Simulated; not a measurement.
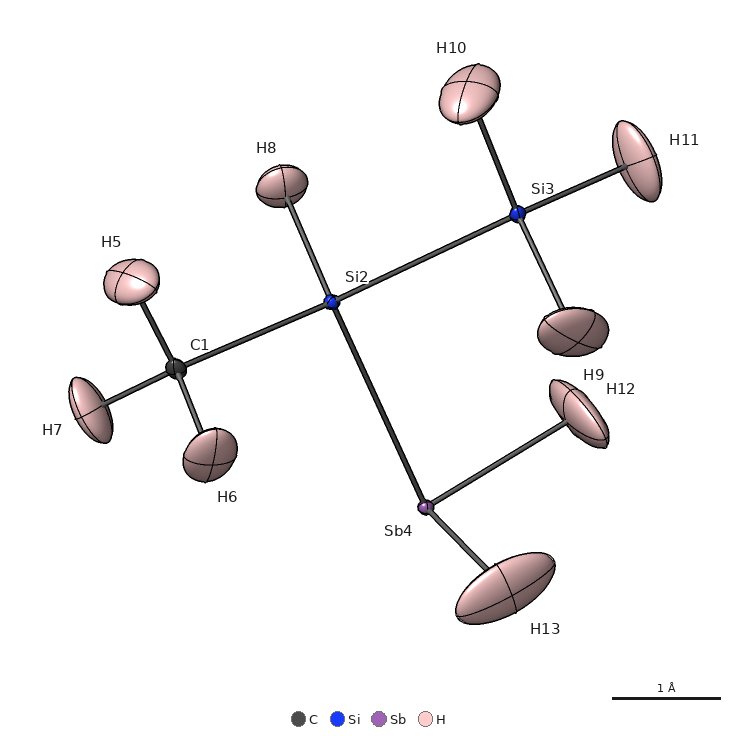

Displacement ellipsoids at the 50 % level, from the internal vibrations of the free molecule (harmonic, no overall translation or rotation; no half-axis is drawn under 0.075 Å). Vibrations computed with RKS PBE0-D4/def2-TZVP, core potentials on Sb. Temperature: 0 K (zero-point motion alone).

Question: Which atom moves most?

Answer: H13, with U_eq = 0.0538 Å².

Question: Does H13 move more along its bond or across it?

Answer: Across it: the root-mean-square amplitude is 0.093 Å along the bond and up to 0.342 Å across, since bending and torsion are softer than stretching.

List U_eq and the three principal root-mean-square amplitudes for each kind of atom.

```json
{"atom": "C1", "U_eq (Å²)": "0.0037", "rms amplitudes (Å)": "0.037, 0.063, 0.077"}
{"atom": "Si2", "U_eq (Å²)": "0.0017", "rms amplitudes (Å)": "0.036, 0.041, 0.047"}
{"atom": "Si3", "U_eq (Å²)": "0.0018", "rms amplitudes (Å)": "0.019, 0.033, 0.062"}
{"atom": "Sb4", "U_eq (Å²)": "0.00018", "rms amplitudes (Å)": "0.006, 0.011, 0.020"}
{"atom": "H5", "U_eq (Å²)": "0.0269", "rms amplitudes (Å)": "0.100, 0.156, 0.215"}
{"atom": "H6", "U_eq (Å²)": "0.0285", "rms amplitudes (Å)": "0.081, 0.163, 0.229"}
{"atom": "H7", "U_eq (Å²)": "0.0271", "rms amplitudes (Å)": "0.094, 0.157, 0.219"}
{"atom": "H8", "U_eq (Å²)": "0.0205", "rms amplitudes (Å)": "0.096, 0.158, 0.165"}
{"atom": "H9", "U_eq (Å²)": "0.0380", "rms amplitudes (Å)": "0.088, 0.187, 0.267"}
{"atom": "H10", "U_eq (Å²)": "0.0356", "rms amplitudes (Å)": "0.104, 0.180, 0.253"}
{"atom": "H11", "U_eq (Å²)": "0.0371", "rms amplitudes (Å)": "0.091, 0.186, 0.261"}
{"atom": "H12", "U_eq (Å²)": "0.0536", "rms amplitudes (Å)": "0.093, 0.188, 0.342"}
{"atom": "H13", "U_eq (Å²)": "0.0538", "rms amplitudes (Å)": "0.092, 0.190, 0.342"}
```

Run time: the PBE0-D4/def2-TZVP vibrational analysis behind this (13 atoms in its input) took 5.2 min of wall time on 4 threads (processor not recorded). The program was a development build.
